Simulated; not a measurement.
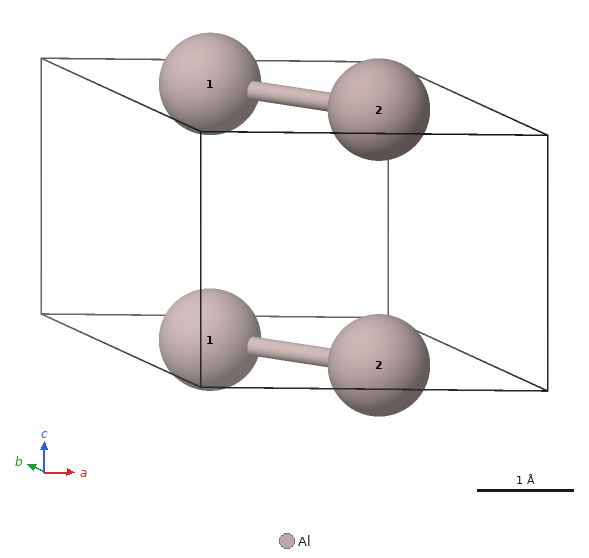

*The input geometry (ball-and-stick view of the cell of the calculation, seen slightly off an axis; atoms are numbered from 1 in the order of the input). An atom can appear more than once, as a periodic image.*

## Al: single-point calculation

Al (2 atoms in the cell), computed with DFT PBE, scalar-relativistic, plane waves, PAW, no spin polarisation.

The structure was made by a generator, so it may or may not be a known phase. Figures and captions count atoms from 1; the log counts them from 0 in places.

### The program's output
```
Engine: dft, x86_64-unknown-linux-gnu
Pseudopotentials: kind: paw
Pseudopotential: Al, paw, valence charge 3, recommended cutoff 420 eV (normal), Al.paw
Functional definition: PBE
  parameter kappa = 0.804
  parameter beta = 0.06672455060314922
  exchange = pbe_x(kappa = kappa, mu = beta*pi^2/3)
  correlation = pbe_c(beta = beta)
Crystal: 2 atoms, lattice volume = 31.182 Å³
Basis set: ecut = 420 eV, 597 PW (Γ), exchange–correlation on 50×50×40 points (8 copies of the dense FFT grid, shifted against one another)
Bands: 7, of which v1, the nominal top of the filled ones, is band 3 counted from 1 (2 counted from 0)
Symmetry: 24 space group operations
Space group: P6/mmm (ITA 191), of the structure as read, at distance tolerance 3.1e-5 Å
k-points: 28 of 216
Non-local potential: Al, projectors of the file, l = 0: 2, l = 1: 2, l = 2: 1
PAW form: soft (Blöchl's): semilocal exchange-correlation on the pseudo side does not see the compensation charge
PAW one-centre angular grid: Al, 110 points (default); XC on 64 Gauss nodes
Initial density: superposition of atomic densities (neutral atoms: chi_scale 0, normalization atom), corrected by the library's trained network
Initial wavefunctions: pseudopotential atomic-orbital guess
Functional: x = pbe(κ = 0.804, μ = 0.2195149727645171), c = pbe(β = 0.06672455060314922)
SCF iter   1: F=—  HF=-1070.468436 eV  |F-HF|=—  |Δ(HF+E_count)|=         —  Δρ=8.13e-3  dr2=2.92e-2  ethr=1.77e-3  ⟨swp⟩=5.3  Hψ=1753  notcnv=0
preconditioner: auto → none  [insulator: Δε(μ)=0.232 eV  Ē_g=9.054 eV  σ=0.100 eV  W_gap=0.83  n_scr=6 (ndim 8)  ℏωp=16.3 eV  f_vac=0.000  D(μ)=0.87/eV (n_scr^D=6)  ε∞_Penn≈4.2]
SCF iter   2: F=—  HF=-1070.458682 eV  |F-HF|=—  |Δ(HF+E_count)|=   9.75e-3  Δρ=2.69e-3  dr2=2.97e-3  ethr=4.86e-4  ⟨swp⟩=1.0  Hψ=420  notcnv=0
SCF iter   3: F=—  HF=-1070.457737 eV  |F-HF|=—  |Δ(HF+E_count)|=   9.44e-4  Δρ=1.97e-4  dr2=6.43e-6  ethr=4.95e-5  ⟨swp⟩=2.1  Hψ=265  notcnv=0
SCF iter   4: F=—  HF=-1070.457808 eV  |F-HF|=—  |Δ(HF+E_count)|=   7.06e-5  Δρ=2.58e-5  dr2=2.66e-7  ethr=1.07e-7  ⟨swp⟩=2.4  Hψ=267  notcnv=0
iter 5 did not close the SCF: its close was put off for the readings that it lacked (scf_convergence_deferred on its scf_iter line)
SCF iter   5: F=-1070.457808 eV  HF=-1070.457808 eV  |F-HF|=2.17e-9  |Δ(HF+E_count)|=   5.48e-8  Δρ=2.71e-6  dr2=1.40e-9  ethr=4.44e-9  ⟨swp⟩=2.2  Hψ=262  notcnv=0
SCF iter   6: F=-1070.457808 eV  HF=-1070.457808 eV  |F-HF|=8.64e-12  |Δ(HF+E_count)|=   2.50e-9  Δρ=2.09e-7  dr2=1.98e-11  ethr=2.33e-11  ⟨swp⟩=1.9  Hψ=638  notcnv=0
SCF 1 converged in 6 iterations: F = -1070.457808 eV  dr2 = 1.98e-11
  greatest PAW one-centre occupation: 0.571 electrons in one spin orbital (limit 2), on the Al atom at site 1 (counted from 0), in its partial waves of l = 0
```

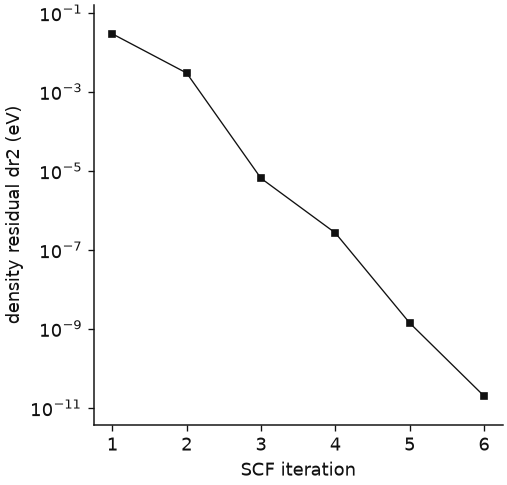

*Convergence of the self-consistent field: density residual dr2 against the SCF iteration.*

The residual falls at every step.

```
SCF converged after 6 iterations
Free energy (F): -1070.457808 eV
Harris-Foulkes:  -1070.457808 eV  (|F-HF|=8.64e-12)
Internal energy: -1070.453205 eV  (E = F + TS)
E sigma→0 (E₀):  -1070.455506 eV
Entropy (-TS):   -0.004603 eV (-2.301 meV/atom)
Fermi energy:    7.727364 eV
--- Per-component energies (eV) ---
  E_band       = 20.668072
  E_kinetic    = 52.682037
  E_local      = 4.950789  (includes V_loc(G=0)·N_el)
  E_nonlocal   = 27.707006
  E_hartree    = 2.820207
  E_xc         = -81.747773
  E_vxc        = -60.561532  (∫ρ·V_xc dr)
  E_paw        = -937.426197  (= ΣΔE_a)
  E_vpaw       = -9.750646  (= ΣTr[D̂ρ^β])
  E_aug_tail   = -0.000006  (compensation charges beyond the density's cutoff)
  E_ewald      = -139.439269
  E_smearing   = -0.004603  (= −TS)
  E_closure    = 0.000000  (closes the sum)
  Σ components = -1070.457808   (vs F -1070.457808, Δ=0.00e0)
--- Forces (eV/Å), atoms counted from 1 ---
  atom   1  Al     0.00000000    -0.00000000     0.00000000
  atom   2  Al    -0.00000000     0.00000000     0.00000000
  max |Σ_I F_I| component: 2.78e-17 eV/Å
--- Stress (GPa, compression-positive) ---
       93.878662      -0.000000       0.000000
        0.000000      93.878662       0.000000
        0.000000       0.000000       1.319283
  P = ⅓ Tr σ = 63.0255 GPa (630.255 kbar)
--- Band table (eV; the first three rows and the last of 28) ---
  k-point 0: bands = ["-3.3116", "8.3703", "8.3703", "11.2392", "11.2392", "12.4454", "13.8878"]
  k-point 1: bands = ["-2.7802", "8.7947", "8.7947", "9.5121", "11.6925", "11.6925", "12.8969"]
  k-point 2: bands = ["-1.2185", "5.1544", "9.9879", "9.9879", "12.9422", "12.9422", "14.0370"]
  k-point 27: bands = ["4.9969", "4.9969", "6.0312", "6.0312", "6.2071", "9.3457", "16.3800"]
```

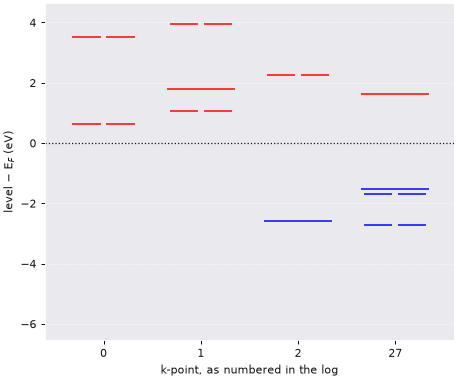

*Kohn–Sham levels near the Fermi level (dotted) at the few k-points that the log prints; levels within 0.02 eV of each other stand side by side.*

The system is metallic on the full mesh.

The run was set up as follows.

### Input
```yaml
crystal:
  lattice:
    - [3.62119991, 0.0, 0.0]
    - [-1.81059995, 3.13605111, 0.0]
    - [0.0, 0.0, 2.74581008]
  atoms:
    - { symbol: Al, position: [0.33333333, 0.66666667, 0.0] }
    - { symbol: Al, position: [0.66666667, 0.33333333, 0.0] }
basis:
  ecutwfc: 420
kpoints:
  mp_grid: { grid: [6, 6, 6] }
hamiltonian:
  xc: pbe
scf:
  occupations: { method: gaussian, width: 0.1 }
  lower_state_search: "off"
output:
  forces: true
  stress: true
  eigenvalues: true
```

Launched with:
```bash
dft run input.yaml --threads 1 --pin off --max-ram 2560MiB --backend cpu --events-out ev --progress --plain --runs-dir out
```

### Key numbers

| quantity | value |
| --- | --- |
| outcome | converged |
| space group (tolerance 0.01 Å) | P6/mmm (191) |
| electrons treated | 6 |
| free energy | −1070.4578 eV |
| Fermi energy | 7.727 eV |
| gap on the k-point mesh | none (metallic) |
| pressure | 63.03 GPa |
| largest force (length of the vector) | under 0.001 eV/Å |
| hardware | 1 thread of Intel Xeon (Granite Rapids), 64 GiB of memory available, shared host |
| peak memory | 0.28 GiB |

The PBE single point behind this (2 atoms in its input) took 0.32 s (wall time) on one thread of Intel Xeon 6975P-C (Granite Rapids). The machine was shared, and the program was a development build.
